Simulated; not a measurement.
Input of the run:

```
crystal:
  lattice:
    - [1.7563254569, 1.0140149754, 5.1537116784]
    - [-1.7563254569, 1.0140149754, 5.1537116784]
    - [0.0, -2.0280299507, 5.1537116784]
  atoms:
    - { symbol: Li, position: [0.5, 0.5, 0.5] }
    - { symbol: Cm, position: [0.0, 0.0, 0.0], spin: 7.06 }
    - { symbol: O, position: [0.252457665, 0.252457665, 0.252457665] }
    - { symbol: O, position: [0.747542335, 0.747542335, 0.747542335] }
basis:
  ecutwfc: 420
  ecutrho_ratio: 4
kpoints:
  mp_grid: { grid: [6, 6, 6] }
hamiltonian:
  xc: pbe
  hubbard: { sites: [{ species: Cm, l: f, u_eff: 4.0 }] }
scf:
  occupations: { method: gaussian, width: 0.05 }
  lower_state_search: "off"
output:
  forces: true
  stress: true
  eigenvalues: true
  populations: true
  hubbard: { sites: [{ species: Cm, l: f }] }
magnetization:
  spin_polarized: true
checkpoint:
  read: start.run
  write: ck
  compress: false
  write_wavefunctions: false
  write_every: 100000
```

Launched with:
```bash
dft run input.yaml --threads 2 --pin off --max-ram 3072MiB --backend cpu --events-out ev --progress --plain --runs-dir out
```

How will the Cm f shell be filled?

Counting eigenvalues over 0.6 as filled, Cm has 7 filled f states (f⁷), 7 up and 0 down; the eigenvalues sum to 7.1. The small eigenvalues come from mixing with neighbours' orbitals.

The run may have settled in a state above the lowest, so this need not be the ground state. The structure was built from a prototype or by substitution, so it need not be a known phase. The k mesh is coarse for this system. Spin-orbit coupling is left out, which matters for Cm.

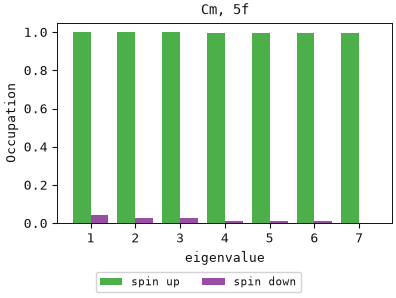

Eigenvalues of the local occupation matrix of the f shell (Löwdin-orthogonalised atomic projectors).

The run behind this (4 atoms in its input, 2 SCF iterations) took 5.5 s on 2 threads of Arm Neoverse N1. The host was shared, so the time is rough. The program was a development build.
